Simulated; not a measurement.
# MnNiC4N4: from a guess to a relaxed structure

The task: take a trial cell of MnNiC4N4 to zero force and stress.

Program: an electronic-structure code. Level of theory: DFT PBE, scalar-relativistic, plane waves, PAW. These are calculated values, not measurements.

## (1) The system as given

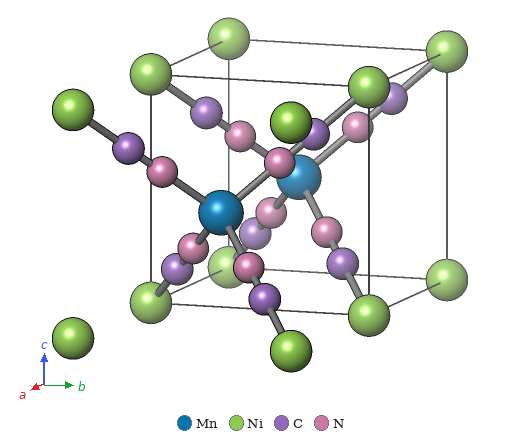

The starting structure, seen slightly off an axis (manganese blue, nickel green, carbon purple, nitrogen pink). 2×1×1 cells are drawn. Atoms on the faces are drawn again on the opposite ones.

As a file:

```cif
data_structure
_symmetry_space_group_name_H-M 'P-43m'
_symmetry_Int_Tables_number 215
_cell_length_a 5.9086
_cell_length_b 5.9086
_cell_length_c 5.9086
_cell_angle_alpha 90.000
_cell_angle_beta 90.000
_cell_angle_gamma 90.000
_cell_volume 206.28
loop_
_atom_site_label
_atom_site_type_symbol
_atom_site_symmetry_multiplicity
_atom_site_Wyckoff_symbol
_atom_site_fract_x
_atom_site_fract_y
_atom_site_fract_z
_atom_site_occupancy
Mn1 Mn 1 b 0.50000 0.50000 0.50000 1
Ni1 Ni 1 a 0.00000 0.00000 0.00000 1
C1 C 4 e 0.18732 0.18732 0.18732 1
N1 N 4 e 0.30164 0.30164 0.30164 1
```

The cell is invented: two interpenetrating cyanide-bridged diamond nets (P-43m, No. 215). The dimensions are guesses.

## (2) Probe: one point on a coarse mesh

The input, input.yaml:

```yaml
crystal:
  lattice:
    - [5.90860265, 0.0, 0.0]
    - [0.0, 5.90860265, 0.0]
    - [0.0, 0.0, 5.90860265]
  atoms:
    - { symbol: Mn, position: [0.5, 0.5, 0.5], spin: 4.0 }
    - { symbol: Ni, position: [0.0, 0.0, 0.0], spin: 2.0 }
    - { symbol: C, position: [0.18731679, 0.18731679, 0.18731679] }
    - { symbol: C, position: [0.18731679, 0.81268321, 0.81268321] }
    - { symbol: C, position: [0.81268321, 0.18731679, 0.81268321] }
    - { symbol: C, position: [0.81268321, 0.81268321, 0.18731679] }
    - { symbol: "N", position: [0.30164159, 0.30164159, 0.30164159] }
    - { symbol: "N", position: [0.30164159, 0.69835841, 0.69835841] }
    - { symbol: "N", position: [0.69835841, 0.30164159, 0.69835841] }
    - { symbol: "N", position: [0.69835841, 0.69835841, 0.30164159] }
basis:
  ecutwfc: 420
kpoints:
  mp_grid: { grid: [4, 4, 4] }
hamiltonian:
  xc: pbe
scf:
  occupations: { method: gaussian, width: 0.1 }
  lower_state_search: "off"
output:
  forces: true
  stress: true
  eigenvalues: true
  populations: true
magnetization:
  spin_polarized: true
```

The run is started by

```
> dft run input.yaml --threads 1 --pin off --max-ram 2560MiB --backend cpu --events-out ev --progress --plain --runs-dir out
```

Standard output:

```text
Warning: RAYON_NUM_THREADS=1 ignored (pool sized by the plan → 1); use --threads N
Engine: dft, aarch64-unknown-linux-gnu
Pseudopotentials: kind: paw
Pseudopotential: Mn, paw, valence charge 15, recommended cutoff 420 eV (normal), Mn.paw
Pseudopotential: Ni, paw, valence charge 18, recommended cutoff 420 eV (normal), Ni.paw
Pseudopotential: C, paw, valence charge 4, recommended cutoff 420 eV (normal), C.paw
Pseudopotential: N, paw, valence charge 5, recommended cutoff 420 eV (normal), N.paw
Functional definition: PBE
  parameter kappa = 0.804
  parameter beta = 0.06672455060314922
  exchange = pbe_x(kappa = kappa, mu = beta*pi^2/3)
  correlation = pbe_c(beta = beta)
Crystal: 10 atoms, lattice volume = 206.279 Å³
Basis set: ecut = 420 eV, 3959 PW (Γ), exchange–correlation on 80×80×80 points (8 copies of the dense FFT grid, shifted against one another)
Bands: 48, of which v1, the nominal top of the filled ones, is band 35 counted from 1 (34 counted from 0)
Symmetry: 24 space group operations
Space group: P-43m (ITA 215), of the structure as read, at distance tolerance 5.9e-5 Å
Magnetic group: BNS 215.70 (UNI 1572), of the structure as read, at distance tolerance 5.9e-5 Å
k-points: 10 of 64 (time reversal used)
Non-local potential: Mn, projectors of the file, l = 0: 3, l = 1: 2, l = 2: 3, l = 3: 1
Non-local potential: Ni, projectors of the file, l = 0: 3, l = 1: 2, l = 2: 3, l = 3: 1
Non-local potential: C, projectors of the file, l = 0: 2, l = 1: 2, l = 2: 1
Non-local potential: N, projectors of the file, l = 0: 2, l = 1: 2, l = 2: 1
PAW form: soft (Blöchl's): semilocal exchange-correlation on the pseudo side does not see the compensation charge
PAW one-centre angular grid: Mn, 590 points (default); XC on 64 Gauss nodes
PAW one-centre angular grid: Ni, 590 points (default); XC on 64 Gauss nodes
PAW one-centre angular grid: C, 110 points (default); XC on 64 Gauss nodes
PAW one-centre angular grid: N, 110 points (default); XC on 64 Gauss nodes
Initial density: superposition of atomic densities (chi_scale 0.1, normalization cell, long waves kept (reshape's long-wave potential 0.04 eV rms))
Starting moments: Σ|m| = 6 μB on 2 of 10 sites
Initial wavefunctions: pseudopotential atomic-orbital guess
Functional: x = pbe(κ = 0.804, μ = 0.2195149727645171), c = pbe(β = 0.06672455060314922)
SCF iter   1: F=—  HF=-12282.324461 eV  |F-HF|=—  |Δ(HF+E_count)|=         —  Δρ=1.06e-1 (↑6.22e-2 ↓1.06e-1)  dr2=4.02e1  dr2_m=4.38e0  M=5.703 μB ∫|m|=5.703 μB  β_m=0.30  ethr=3.10e-3  ⟨swp⟩=6.8  Hψ=4164  notcnv=0
preconditioner: auto → none  [metal: Δε(μ)=0.049 eV  Ē_g=10.749 eV  σ=0.100 eV  W_gap=0.26  n_scr=32 (ndim 8)  ℏωp=18.8 eV  f_vac=0.237  D(μ)=18.41/eV (n_scr^D=250)  sad-step TF]
SCF iter   2: F=—  HF=-12277.397564 eV  |F-HF|=—  |Δ(HF+E_count)|=    4.93e0  Δρ=4.86e-2 (↑4.86e-2 ↓4.46e-2)  dr2=1.12e1  dr2_m=5.66e-1  M=7.000 μB ∫|m|=7.001 μB  β_m=0.30  ethr=3.10e-3  ⟨swp⟩=4.5  Hψ=2321  notcnv=0  defer=116
SCF iter   3: F=—  HF=-12278.474608 eV  |F-HF|=—  |Δ(HF+E_count)|=    1.08e0  Δρ=1.09e-1 (↑8.03e-2 ↓1.09e-1)  dr2=6.21e1  dr2_m=6.78e0  M=3.000 μB ∫|m|=3.497 μB  β_m=0.30  ethr=3.10e-3  ⟨swp⟩=3.5  Hψ=2110  notcnv=0  defer=116
SCF iter   4: F=—  HF=-12277.018603 eV  |F-HF|=—  |Δ(HF+E_count)|=    1.46e0  Δρ=1.10e-1 (↑4.33e-2 ↓1.10e-1)  dr2=6.23e1  dr2_m=2.39e0  M=6.141 μB ∫|m|=6.143 μB  β_m=0.30  ethr=3.10e-3  ⟨swp⟩=3.9  Hψ=2148  notcnv=0  defer=116
SCF iter   5: F=—  HF=-12274.059340 eV  |F-HF|=—  |Δ(HF+E_count)|=    2.96e0  Δρ=1.90e-2 (↑1.90e-2 ↓1.30e-2)  dr2=1.02e0  dr2_m=2.80e-1  M=7.000 μB ∫|m|=7.001 μB  β_m=0.30  ethr=3.10e-3  ⟨swp⟩=3.1  Hψ=2012  notcnv=0  defer=100
Mixer restart at iter 5: flushing history
spin-set hold released at iteration 5 (the charge has settled, or the pull on large starting moments outlasts its swing): the magnetisation degrees of freedom join the quasi-Newton model from the next iteration; the mixer history was flushed
SCF iter   6: F=—  HF=-12275.418532 eV  |F-HF|=—  |Δ(HF+E_count)|=    1.36e0  Δρ=9.36e-2 (↑7.58e-2 ↓9.36e-2)  dr2=4.40e1  dr2_m=6.27e0  M=3.000 μB ∫|m|=3.667 μB  β_m=0.07  ethr=1.49e-3  ⟨swp⟩=3.1  Hψ=1723  notcnv=0  defer=105  recentre
SCF iter   7: F=—  HF=-12274.063772 eV  |F-HF|=—  |Δ(HF+E_count)|=    1.35e0  Δρ=1.84e-2 (↑1.84e-2 ↓1.31e-2)  dr2=1.01e0  dr2_m=2.49e-1  M=7.000 μB ∫|m|=7.001 μB  β_m=0.03  ethr=1.49e-3  ⟨swp⟩=2.7  Hψ=1510  notcnv=0  defer=116
SCF iter   8: F=—  HF=-12274.033655 eV  |F-HF|=—  |Δ(HF+E_count)|=   3.01e-2  Δρ=1.60e-2 (↑1.60e-2 ↓1.12e-2)  dr2=5.75e-1  dr2_m=2.21e-1  M=7.000 μB ∫|m|=7.001 μB  β_m=0.03  ethr=1.46e-3  ⟨swp⟩=1.1  Hψ=1094  notcnv=0  defer=115
SCF iter   9: F=—  HF=-12274.024100 eV  |F-HF|=—  |Δ(HF+E_count)|=   9.56e-3  Δρ=1.16e-2 (↑1.16e-2 ↓8.97e-3)  dr2=1.97e-1  dr2_m=1.43e-1  M=6.979 μB ∫|m|=6.981 μB  β_m=0.09  ethr=8.33e-4  ⟨swp⟩=2.4  Hψ=977  notcnv=0  defer=116
SCF iter  10: F=—  HF=-12274.159219 eV  |F-HF|=—  |Δ(HF+E_count)|=   1.35e-1  Δρ=3.71e-2 (↑2.96e-2 ↓3.71e-2)  dr2=6.07e0  dr2_m=1.14e0  M=5.150 μB ∫|m|=5.249 μB  β_m=0.05  ethr=2.86e-4  ⟨swp⟩=2.5  Hψ=1416  notcnv=0  defer=116  recentre
SCF iter  11: F=—  HF=-12274.064408 eV  |F-HF|=—  |Δ(HF+E_count)|=   9.48e-2  Δρ=6.64e-3 (↑6.64e-3 ↓6.28e-3)  dr2=9.96e-2  dr2_m=4.81e-2  M=6.944 μB ∫|m|=6.947 μB  β_m=0.09  ethr=2.86e-4  ⟨swp⟩=2.0  Hψ=1148  notcnv=0  defer=116
SCF iter  12: F=—  HF=-12274.094286 eV  |F-HF|=—  |Δ(HF+E_count)|=   2.99e-2  Δρ=8.32e-3 (↑7.15e-3 ↓8.32e-3)  dr2=2.99e-1  dr2_m=6.23e-2  M=6.484 μB ∫|m|=6.492 μB  β_m=0.55  ethr=1.44e-4  ⟨swp⟩=2.5  Hψ=1378  notcnv=0  defer=116
SCF iter  13: F=—  HF=-12274.087772 eV  |F-HF|=—  |Δ(HF+E_count)|=   6.51e-3  Δρ=2.51e-3 (↑2.51e-3 ↓1.13e-3)  dr2=3.37e-2  dr2_m=3.47e-3  M=6.783 μB ∫|m|=6.788 μB  β_m=0.41  ethr=1.44e-4  ⟨swp⟩=1.4  Hψ=1272  notcnv=0  defer=116
SCF iter  14: F=—  HF=-12274.085124 eV  |F-HF|=—  |Δ(HF+E_count)|=   2.65e-3  Δρ=2.47e-3 (↑2.47e-3 ↓2.07e-3)  dr2=2.73e-2  dr2_m=5.94e-3  M=6.756 μB ∫|m|=6.762 μB  β_m=0.49  ethr=4.89e-5  ⟨swp⟩=1.6  Hψ=965  notcnv=0  defer=116
SCF iter  15: F=—  HF=-12274.084455 eV  |F-HF|=—  |Δ(HF+E_count)|=   6.69e-4  Δρ=1.63e-3 (↑1.58e-3 ↓1.63e-3)  dr2=1.31e-2  dr2_m=2.79e-3  M=6.794 μB ∫|m|=6.800 μB  β_m=0.72  ethr=3.96e-5  ⟨swp⟩=1.0  Hψ=844  notcnv=0  defer=116
SCF iter  16: F=—  HF=-12274.084101 eV  |F-HF|=—  |Δ(HF+E_count)|=   3.54e-4  Δρ=6.59e-4 (↑6.59e-4 ↓5.50e-4)  dr2=1.70e-3  dr2_m=4.01e-4  M=6.840 μB ∫|m|=6.846 μB  β_m=0.67  ethr=1.90e-5  ⟨swp⟩=1.0  Hψ=844  notcnv=0  defer=116
SCF iter  17: F=—  HF=-12274.084033 eV  |F-HF|=—  |Δ(HF+E_count)|=   6.77e-5  Δρ=1.82e-4 (↑1.40e-4 ↓1.82e-4)  dr2=1.13e-4  dr2_m=2.79e-5  M=6.861 μB ∫|m|=6.866 μB  β_m=0.70  ethr=2.46e-6  ⟨swp⟩=1.0  Hψ=844  notcnv=0  defer=116
SCF iter  18: F=—  HF=-12274.084029 eV  |F-HF|=—  |Δ(HF+E_count)|=   4.24e-6  Δρ=7.62e-5 (↑7.62e-5 ↓7.09e-5)  dr2=2.01e-5  dr2_m=6.26e-6  M=6.864 μB ∫|m|=6.869 μB  β_m=0.78  ethr=1.64e-7  ⟨swp⟩=1.4  Hψ=867  notcnv=0  defer=116
SCF iter  19: F=—  HF=-12274.084161 eV  |F-HF|=—  |Δ(HF+E_count)|=   1.32e-4  Δρ=6.60e-5 (↑3.01e-5 ↓6.60e-5)  dr2=1.30e-5  dr2_m=2.46e-6  M=6.865 μB ∫|m|=6.870 μB  β_m=0.77  ethr=2.91e-8  ⟨swp⟩=2.0  Hψ=1066  notcnv=0  defer=116
SCF iter  20: F=—  HF=-12274.084160 eV  |F-HF|=—  |Δ(HF+E_count)|=   4.41e-7  Δρ=1.97e-5 (↑1.97e-5 ↓1.81e-5)  dr2=1.80e-6  dr2_m=3.32e-7  M=6.867 μB ∫|m|=6.872 μB  β_m=0.53  ethr=1.89e-8  ⟨swp⟩=1.1  Hψ=847  notcnv=0  defer=116
SCF iter  21: F=—  HF=-12274.084160 eV  |F-HF|=—  |Δ(HF+E_count)|=   7.26e-8  Δρ=8.25e-6 (↑4.54e-6 ↓8.25e-6)  dr2=2.07e-7  dr2_m=4.21e-8  M=6.866 μB ∫|m|=6.871 μB  β_m=0.46  ethr=2.61e-9  ⟨swp⟩=1.0  Hψ=844  notcnv=0  defer=116
SCF iter  22: F=-12274.084160 eV  HF=-12274.084160 eV  |F-HF|=6.34e-8  |Δ(HF+E_count)|=   7.91e-9  Δρ=5.32e-6 (↑2.79e-6 ↓5.32e-6)  dr2=6.98e-8  dr2_m=1.88e-8  M=6.866 μB ∫|m|=6.871 μB  ethr=1.45e-10  ⟨swp⟩=11.8  Hψ=3927  notcnv=0
SCF 1 converged in 22 iterations: F = -12274.084160 eV  dr2 = 6.98e-8
SCF converged after 22 iterations
Magnetization: 6.8661 μB (37.9331 up, 31.0669 down)
Absolute magnetization: 6.8712 μB (∫|ρ↑−ρ↓|, with the PAW one-centre terms)
Spin contamination: 0.0265 ħ² per cell (⟨S²⟩ above its minimum at these occupations)
Per-site moments (μB) at R_I (Å): [(3.798986469287574, 0.8373749860827103), (1.2460569239746937, 0.7907625112507605), (0.043277662088171284, 0.4826250009208516), (0.04327766208817127, 0.4826250009208514), (0.04327766208817131, 0.4826250009208514), (0.043277662088171284, 0.4826250009208514), (0.0168964390103978, 0.4826250009208516), (0.016896439010397817, 0.4826250009208514), (0.01689643901039776, 0.4826250009208514), (0.016896439010397796, 0.4826250009208514)]
Free energy (F): -12274.084160 eV
Harris-Foulkes:  -12274.084160 eV  (|F-HF|=6.34e-8)
Internal energy: -12274.007685 eV  (E = F + TS)
E sigma→0 (E₀):  -12274.045923 eV
Entropy (-TS):   -0.076475 eV (-7.647 meV/atom)
Fermi energy:    0.367794 eV
--- Per-component energies (eV) ---
  E_band       = -1303.171428
  E_kinetic    = 1425.498680
  E_local      = -11880.690022  (includes V_loc(G=0)·N_el)
  E_nonlocal   = 1179.998005
  E_hartree    = 4830.699692
  E_xc         = -612.719512
  E_vxc        = -772.587078  (∫ρ·V_xc dr)
  E_paw        = -3832.011462  (= ΣΔE_a)
  E_vpaw       = -916.779579  (= ΣTr[D̂ρ^β])
  E_aug_tail   = 0.001025  (compensation charges beyond the density's cutoff)
  E_ewald      = -3384.784090
  E_smearing   = -0.076475  (= −TS)
  E_closure    = -0.000000  (closes the sum)
  Σ components = -12274.084160   (vs F -12274.084160, Δ=0.00e0)
--- Forces (eV/Å), atoms counted from 1 ---
  atom   1  Mn     0.00000000     0.00000000    -0.00000000
  atom   2  Ni     0.00000000    -0.00000000     0.00000000
  atom   3  C     -0.00230605    -0.00230605    -0.00230605
  atom   4  C     -0.00230605     0.00230605     0.00230605
  atom   5  C      0.00230605    -0.00230605     0.00230605
  atom   6  C      0.00230605     0.00230605    -0.00230605
  atom   7  N      0.04403148     0.04403148     0.04403148
  atom   8  N      0.04403148    -0.04403148    -0.04403148
  atom   9  N     -0.04403148     0.04403148    -0.04403148
  atom  10  N     -0.04403148    -0.04403148     0.04403148
  max |Σ_I F_I| component: 1.11e-16 eV/Å
--- Stress (GPa, compression-positive) ---
        0.119401      -0.000000      -0.000000
        0.000000       0.119401       0.000000
       -0.000000       0.000000       0.119401
  P = ⅓ Tr σ = 0.1194 GPa (1.194 kbar)
--- Band table (eV; the first three rows and the last of 20) ---
  k-point 0 ↑: bands = ["-104.3610", "-80.2342", "-64.6991", "-64.6991", "-64.6991", "-48.9734", "-48.9734", "-48.9734", "-16.8049", "-16.6900", "-16.6900", "-16.6900", "-7.3937", "-6.3623", "-6.3623", "-6.3623", "-5.3313", "-4.4116", "-4.4116", "-4.4116", "-3.7830", "-3.7830", "-3.0853", "-3.0853", "-3.0853", "-2.6421", "-2.6421", "-2.6421", "-2.1030", "-2.1030", "-0.8084", "-0.8084", "-0.8084", "-0.7428", "-0.7428", "-0.0923", "-0.0923", "-0.0923", "4.7672", "4.7672", "4.7672", "5.4245", "5.4245", "5.9455", "6.3084", "6.3084", "6.3084", "9.1952"]
  k-point 1 ↑: bands = ["-104.3610", "-80.2342", "-64.6991", "-64.6991", "-64.6991", "-48.9734", "-48.9734", "-48.9734", "-16.7896", "-16.7056", "-16.6899", "-16.6899", "-7.2964", "-6.5965", "-6.3629", "-6.3629", "-5.1129", "-4.4744", "-4.4156", "-4.4156", "-3.7104", "-3.6776", "-3.2325", "-3.0346", "-3.0346", "-2.9503", "-2.7176", "-2.7176", "-2.0155", "-1.8585", "-1.1607", "-0.9076", "-0.9076", "-0.7815", "-0.4799", "-0.0244", "0.1010", "0.1010", "4.7709", "4.7709", "4.8628", "5.3563", "5.4538", "6.1348", "6.1348", "6.2430", "6.2823", "8.4173"]
  k-point 2 ↑: bands = ["-104.3610", "-80.2342", "-64.6991", "-64.6991", "-64.6991", "-48.9734", "-48.9734", "-48.9734", "-16.7626", "-16.7328", "-16.6898", "-16.6898", "-7.0973", "-6.8983", "-6.3634", "-6.3634", "-4.8692", "-4.5964", "-4.4195", "-4.4195", "-3.5091", "-3.4997", "-3.4227", "-3.3290", "-2.9386", "-2.9386", "-2.8375", "-2.8375", "-1.9142", "-1.6846", "-1.3700", "-0.9774", "-0.9774", "-0.8287", "-0.3752", "0.0351", "0.2676", "0.2676", "4.7740", "4.7740", "5.0591", "5.1899", "5.4879", "5.9658", "5.9658", "6.1731", "7.1004", "7.2833"]
  k-point 9 ↓: bands = ["-102.7557", "-75.5186", "-63.1337", "-63.1337", "-63.1337", "-44.3568", "-44.3568", "-44.3568", "-16.6187", "-16.5740", "-16.5740", "-16.5740", "-7.1246", "-5.9458", "-5.9458", "-5.9458", "-4.8189", "-3.6541", "-3.6541", "-3.6541", "-3.2675", "-3.2675", "-3.2675", "-3.0156", "-3.0156", "-2.3829", "-2.3829", "-2.3829", "-1.1622", "-1.1622", "0.4098", "0.4098", "0.4098", "2.8049", "2.8049", "3.3568", "3.3568", "3.3568", "5.8290", "5.8290", "5.8290", "6.1650", "6.1650", "6.4106", "6.4106", "6.4106", "8.4327", "8.4327"]
--- Löwdin populations: 10 sites ---
  site symbol       q [e]    m [muB]
     0     Mn     13.7129     4.4416
     1     Ni     16.9505     1.2634
     2      C      4.1162     0.1989
     3      C      4.1162     0.1989
     4      C      4.1162     0.1989
     5      C      4.1162     0.1989
     6      N      5.3099     0.0605
     7      N      5.3099     0.0605
     8      N      5.3099     0.0605
     9      N      5.3099     0.0605
  spilling = 0.009166 (of n_electrons = 69.000000)
```

It took 32 s on 1 thread of Arm Neoverse V2, shared host; peak memory 0.48 GiB.

Site by site:

```tsv
atom	moment in the atom's sphere (μB)	Löwdin electrons
Mn1	3.80	13.71
Ni2	1.25	16.95
C3	0.04	4.12
C4	0.04	4.12
C5	0.04	4.12
C6	0.04	4.12
N7	0.02	5.31
N8	0.02	5.31
N9	0.02	5.31
N10	0.02	5.31
```

The Löwdin counts miss 0.63 of the 69 electrons, which the atomic orbitals do not span, so they are no charges.

The probe gives pressure 0.1 GPa, largest force 0.08 eV/Å, gap on this mesh none (metal). The coarse relaxation is skipped.

(Continued in part 2 of 3.)
